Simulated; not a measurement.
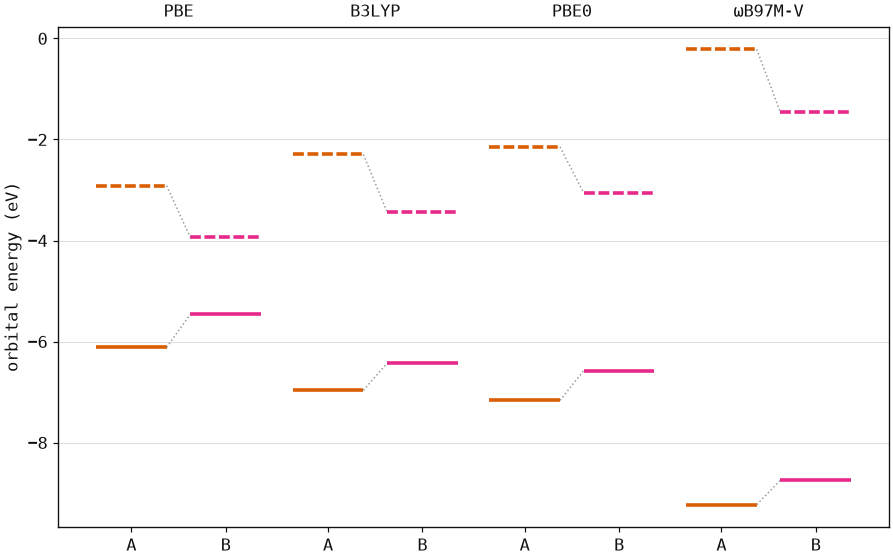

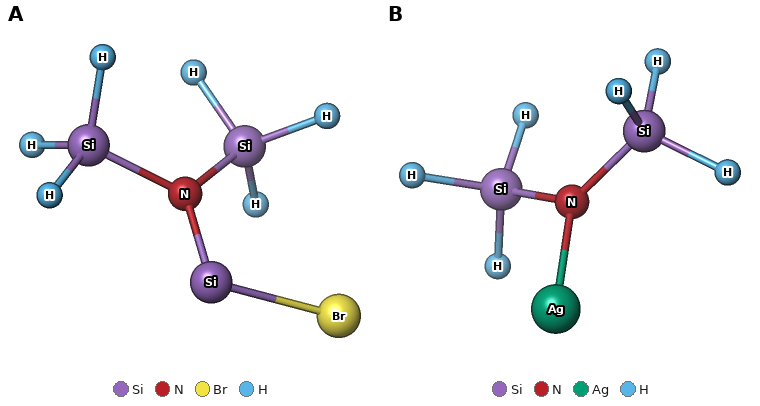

One change: A, Si₃NH₆Br (SMILES [SiH3]N([SiH3])[Si]Br), becomes B, AgSi₂NH₆ (SMILES [SiH3][N]([SiH3])[Ag]). SiBr (bound through Si) on N is replaced by Ag. HOMO (solid) and LUMO (dashed) computed in def2-TZVPP at PBE0-D4/def2-TZVP geometries, both minima by their frequencies, gas phase.

What does the change do to HOMO and LUMO?

PBE: the HOMO rises by 0.65 eV, the LUMO falls by 1.02 eV, and the separation goes from 3.20 to 1.52 eV. B3LYP: the HOMO rises by 0.54 eV, the LUMO falls by 1.13 eV, and the separation goes from 4.67 to 3.00 eV. PBE0: the HOMO rises by 0.59 eV, the LUMO falls by 0.91 eV, and the separation goes from 5.02 to 3.52 eV. ωB97M-V: the HOMO rises by 0.48 eV, the LUMO falls by 1.25 eV, and the separation goes from 9.01 to 7.28 eV.

Do the functionals agree on the effect?

They agree on the direction for both levels; the HOMO shift lies between 0.48 and 0.65 eV and the LUMO shift between −1.25 and −0.91 eV, while the separations themselves differ by up to 5.8 eV between functionals.

Caveats: core potentials past krypton; one conformer of each flexible molecule.
